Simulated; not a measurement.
# Relaxation around a Cu vacancy in Cu₂O

A Cu vacancy in Cu₂O, a crystal with space group Pn3̄m: charge state +1, in a supercell of 95 atoms. The atoms were relaxed with PBEsol.

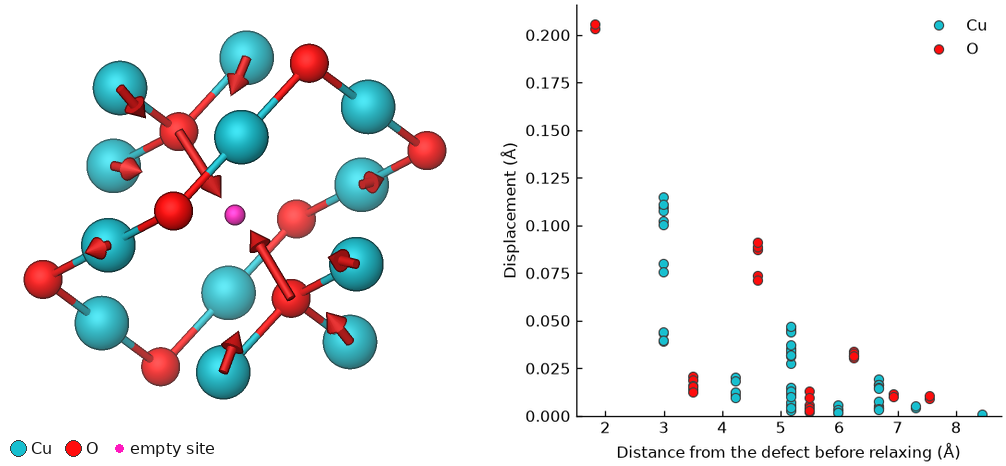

Left: the surroundings of the defect before relaxing, with arrows 7 times as long as the displacements. Right: how far each atom moves.

The nearest neighbours of the empty site are two O. Their distance from it shrinks from 1.83 to 1.62 Å on average. The largest displacement is 0.21 Å; beyond 6.0 Å, half the shortest distance between a defect and its periodic image, no atom moves by more than 0.04 Å.

Run time: 14 s on 1 × NVIDIA H100 80GB HBM3 with 6 threads of AMD EPYC 7R13 (Zen 3), shared host (relaxation of atoms, PBEsol, Cu63O32, 95 atoms, charge +1, k-mesh 1×1×1, cutoff 420 eV).
